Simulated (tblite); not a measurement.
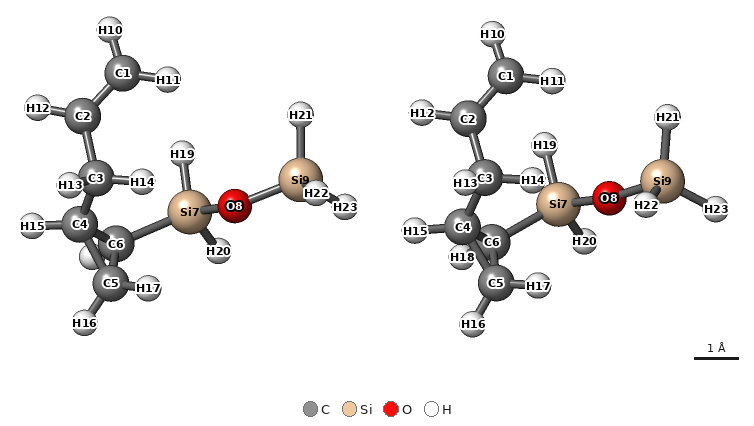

Two geometries of C₆H₁₄OSi₂, drawn at one scale. One is the start of a relaxation, the other its converged end. A ball-and-stick model, seen at a tilt.

The calculation used tblite 0.8.0, GFN2-xTB geometry optimisation, gas phase. 

> Which geometry has the lower energy?

The right one is the relaxed one. The energy falls by 5.73 kcal/mol in 86 geometry steps. The atom that moves furthest after the best rigid fit is H22 (1.11 Å). By element the largest moves are H 1.11 Å, O 0.47 Å, Si 0.42 Å, C 0.27 Å. Some distances before and after: Si7–O8 1.663 → 1.621 Å, O8–Si9 1.646 → 1.615 Å, Si9–H21 1.493 → 1.463 Å, C2–C3 1.523 → 1.496 Å. Among the angles between lasting bonds that change: Si7–O8–Si9 138.2° → 170.0°, H19–Si7–H20 107.8° → 112.4°, C3–C4–C6 126.1° → 121.7°.

The GFN2-xTB geometry optimisation behind this (23 atoms in its input) took 3.1 s of wall time on one thread of Intel Xeon at 2.5 GHz, with a peak memory of 0.18 GiB. The host was shared with other jobs.
